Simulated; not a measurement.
# CH4BFSe (SMILES CB(F)[SeH]): SVWN5/6-31G(d) (spherical functions)

Aim: the vertical ionisation energy of CH4BFSe at SVWN5/6-31G* (spherical functions), from 2 runs. 

Program for the calculation: unnamed code.

96 further runs of the same task are left out: 96 set aside as unsound or not needed. Runs told in other sessions of the task aren't counted.

### 1 The molecule

CH4BFSe has 8 atoms, charge 0, and is taken as a singlet. As SMILES, `CB(F)[SeH]`. Geometry: relaxed at PBE0-D4/def2-TZVP. This is one conformer, not always the lowest.

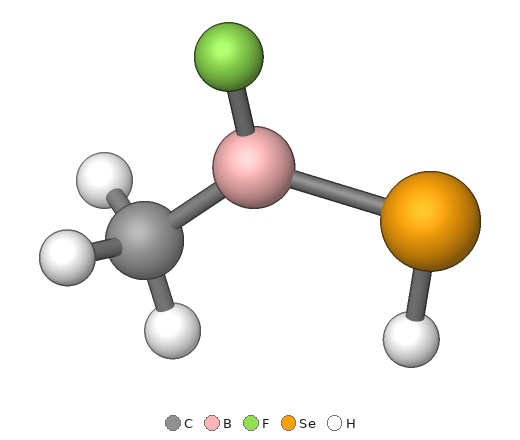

Viewed from a chosen angle; carbon grey, boron pink, fluorine green, selenium orange, hydrogen white.

### 2 A single-point energy at SVWN5/6-31G(d) (spherical functions)

The input, run.yaml:

```yaml
crystal:
  periodic: [false, false, false]
  atoms:
    - {symbol: C, position_ang: [0.031600, 0.924800, -0.033200]}
    - {symbol: B, position_ang: [0.433300, -0.535500, -0.395600]}
    - {symbol: F, position_ang: [1.392300, -0.742200, -1.294100]}
    - {symbol: Se, position_ang: [-0.342700, -2.163400, 0.345700]}
    - {symbol: H, position_ang: [-0.308800, 1.440600, -0.937900]}
    - {symbol: H, position_ang: [-0.746600, 1.005800, 0.724100]}
    - {symbol: H, position_ang: [0.915800, 1.469900, 0.314200]}
    - {symbol: H, position_ang: [-1.283000, -1.457200, 1.221200]}
basis:
  gaussian: {orbitals: 6-31G_st_-spherical.json}
hamiltonian: {xc: {name: SVWN5}}
accuracy: high
output: {orbitals: {seedname: orbitals}}
```

The basis set 6-31G* is read from a file made from the Basis Set Exchange's data (not shown).

Started as:

```console
$ dft run run.yaml --threads 1 --pin off --max-ram 2610MiB --events-out events.jsonl --progress --plain --runs-dir runs
```

Log:

```text
Warning: RAYON_NUM_THREADS=1 ignored (pool sized by the plan → 1); use --threads N
Functional definition: SVWN5
  name "SVWN5"
  exchange = slater_x
  correlation = vwn5_c
1805 factors; integrals over basis functions are off by at most 1.3e-8 eV
mean field evaluation 1: about -69704.7340 eV, gradient 5.2e1 eV
mean field evaluation 2: about -69697.6586 eV, gradient 7.1e1 eV
mean field evaluation 4: about -69710.7956 eV, gradient 5.7e0 eV
mean field evaluation 8: about -69710.8637 eV, gradient 8.1e-2 eV
mean field evaluation 16: about -69710.8637 eV, gradient 7.7e-6 eV
mean field -69710.86374536 eV, -2561.8269909215 hartree, gradient 7.7e-8 eV, S^2 0.000000; 0 other end points of the search recorded, 0 dependent functions left out
reference -69710.86374776 eV, -2561.8269910097 hartree; 29, 29 occupied and 53, 53 virtual orbitals, 1805 factors
Total energy: -69710.86374776 eV, -2561.8269910097 hartree
```

Run time: 3.9 s. Hardware: 1 thread of Arm Neoverse V2, shared host; peak memory 0.2 GiB.

### 3 The doublet cation at the same level

Edit run.yaml of step 2 so:

```diff
@@ -12,4 +12,10 @@
 basis:
-  gaussian: {orbitals: 6-31G_st_-spherical.json}
-hamiltonian: {xc: {name: SVWN5}}
+  gaussian:
+    orbitals: 6-31G_st_-spherical.json
+total_charge: 1
+magnetization:
+  spin_polarized: true
+  initial_magnetization: 1
+hamiltonian:
+  xc: {name: SVWN5}
 accuracy: high
```

The basis set 6-31G* is read from a file made from the Basis Set Exchange's data (not shown).

Started as:

```console
$ dft run run.yaml --threads 1 --pin off --max-ram 2610MiB --events-out events.jsonl --progress --plain --runs-dir runs
```

Log:

```text
Warning: RAYON_NUM_THREADS=1 ignored (pool sized by the plan → 1); use --threads N
[... 4 set-up lines as earlier in the session ...]
1803 factors; integrals over basis functions are off by at most 1.3e-8 eV
mean field evaluation 1: about -69685.4615 eV, gradient 6.0e1 eV
mean field evaluation 2: about -69537.6685 eV, gradient 1.6e2 eV
mean field evaluation 4: about -69700.0189 eV, gradient 1.6e1 eV
mean field evaluation 8: about -69698.5924 eV, gradient 1.5e1 eV
mean field evaluation 16: about -69701.0030 eV, gradient 6.4e-1 eV
mean field evaluation 32: about -69700.3139 eV, gradient 7.6e0 eV
mean field -69701.00254557 eV, -2561.4645985132 hartree, gradient 4.0e-8 eV, S^2 0.751183; 5 other end points of the search recorded, 0 dependent functions left out
reference -69701.00254805 eV, -2561.4645986044 hartree; 29, 28 occupied and 53, 54 virtual orbitals, 1803 factors
Total energy: -69701.00254805 eV, -2561.4645986044 hartree
```

It took 11 s on 1 thread of Arm Neoverse V2, shared host; peak memory 0.23 GiB.

### 4 What came out

Level: SVWN5/6-31G* (spherical functions).

| quantity | value |
| --- | --- |
| singlet CH4BFSe: total energy | -2561.82699 Eh |
| singlet CH4BFSe: HOMO energy | -6.27 eV |
| singlet CH4BFSe: LUMO energy | -1.15 eV |
| singlet CH4BFSe: HOMO–LUMO gap | 5.12 eV |
| doublet cation: total energy | -2561.46460 Eh |
| doublet cation: HOMO energy (highest over α and β) | -13.39 eV |
| doublet cation: ⟨S²⟩ | 0.751 |
| vertical ionisation energy (to the doublet cation) | 9.861 eV |

**Reading.** Removing an electron at fixed nuclei costs 9.86 eV (951 kJ/mol). The negative HOMO energy of the first species, 6.27 eV, lies 3.59 eV below that difference.
